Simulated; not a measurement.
# ClH5MgOSi: the cost of one run

Program: an electronic-structure code. Level of theory: RKS r2SCAN/def2-SVP. These are calculated values, not measurements.

## (1) Starting point

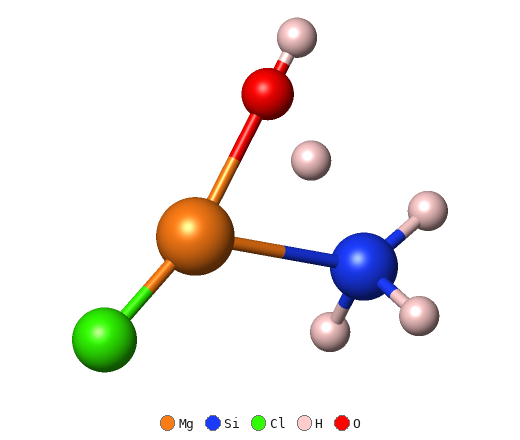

The starting structure, seen from a free direction (magnesium orange, silicon blue, chlorine green, hydrogen pink, oxygen red).

Structure file:

```xyz
9

Mg   -0.6119   -1.5165   -0.7991
Si    0.3077    0.4781    1.1637
Cl   -1.2822   -3.4997   -0.3155
H     0.1349    0.5848   -0.7006
O    -0.0177    0.5159   -1.9625
H     1.1569   -0.4121    1.9773
H     1.0418    1.7563    1.1164
H    -0.9108    0.7655    1.9465
H     0.1812    1.3277   -2.4263
```

## (2) A restrained relaxation towards end A

Springs on the bonds that form and break draw the guess towards this end; the thresholds are loose.

input.yaml reads:

```yaml
crystal:
  periodic: [false, false, false]
  atoms:
    - { symbol: Mg, position_ang: [-0.6119, -1.5165, -0.7991] }
    - { symbol: Si, position_ang: [0.3077, 0.4781, 1.1637] }
    - { symbol: Cl, position_ang: [-1.2822, -3.4997, -0.3155] }
    - { symbol: H, position_ang: [0.1349, 0.5848, -0.7006] }
    - { symbol: O, position_ang: [-0.0177, 0.5159, -1.9625] }
    - { symbol: H, position_ang: [1.1569, -0.4121, 1.9773] }
    - { symbol: H, position_ang: [1.0418, 1.7563, 1.1164] }
    - { symbol: H, position_ang: [-0.9108, 0.7655, 1.9465] }
    - { symbol: H, position_ang: [0.1812, 1.3277, -2.4263] }
basis:
  gaussian: { orbitals: def2-SVP }
hamiltonian:
  xc: r2scan
relax:
  f_tol: 0.15
  max_steps: 25
  restrain:
    - { distance: [0, 4], at: 3.37, k: 30.0 }
    - { distance: [3, 1], at: 2.72, k: 30.0 }
    - { distance: [0, 1], at: 2.52, k: 30.0 }
    - { distance: [3, 4], at: 0.97, k: 30.0 }
output:
  orbitals: {}
```

Launch:

```
$ dft run input.yaml --threads 2 --pin off --max-ram 3072MiB --backend cpu --events-out ev --progress --plain --runs-dir out
```

**Question.** How long does this run take on 2 threads of Intel Xeon Platinum 8488C (Sapphire Rapids), shared host, and how much memory does it need?

About 48 s, with a peak of 0.19 GiB.
